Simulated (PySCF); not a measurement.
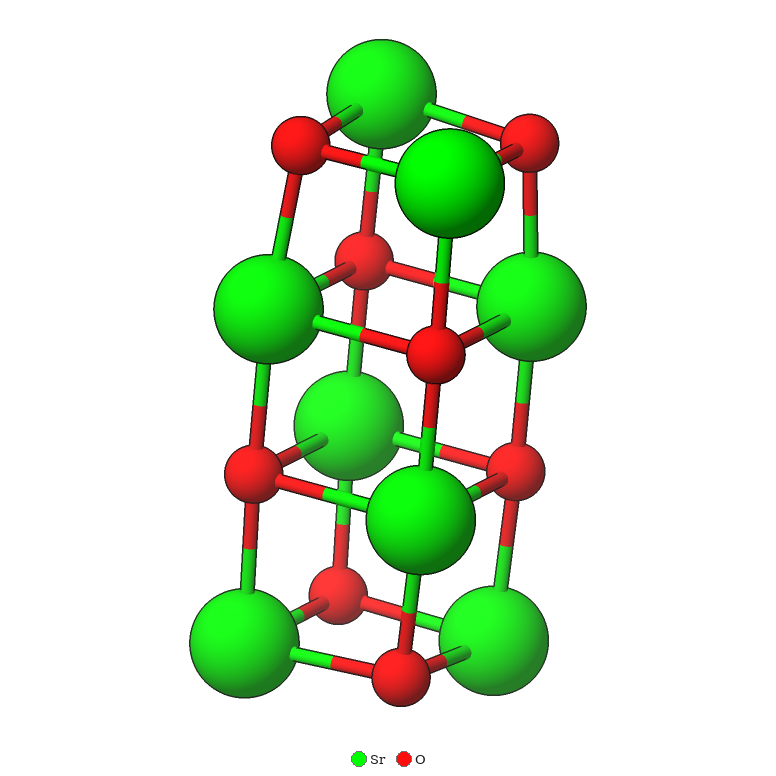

The geometry was computed by an optimisation with GFN1-xTB. No frequency run is at hand to confirm it as a minimum. Properties computed with PBE/def2-SVP, gas phase, core potentials on Sr (PySCF 2.14.0). Excitations: vertical, linear response.

Estimate the brightest of the 5 lowest singlets.

2.36 eV.

What is the HOMO–LUMO gap?

2.25 eV.

Give the lowest vertical singlet excitation at this level.

2.26 eV.

Give the HOMO energy (Kohn–Sham orbital) at this level.

−3.52 eV.

The geometry is semi-empirical. Around Sr such bond lengths and angles can be off by a tenth of an ångström or more and by several degrees, and values that hang on the shape move with them.

The TDDFT PBE/def2-SVP run behind this (16 atoms in its input) needed 2.2 min (wall time) on one thread of Arm Neoverse N1, with a peak memory of 0.69 GiB. The host was shared with other jobs.
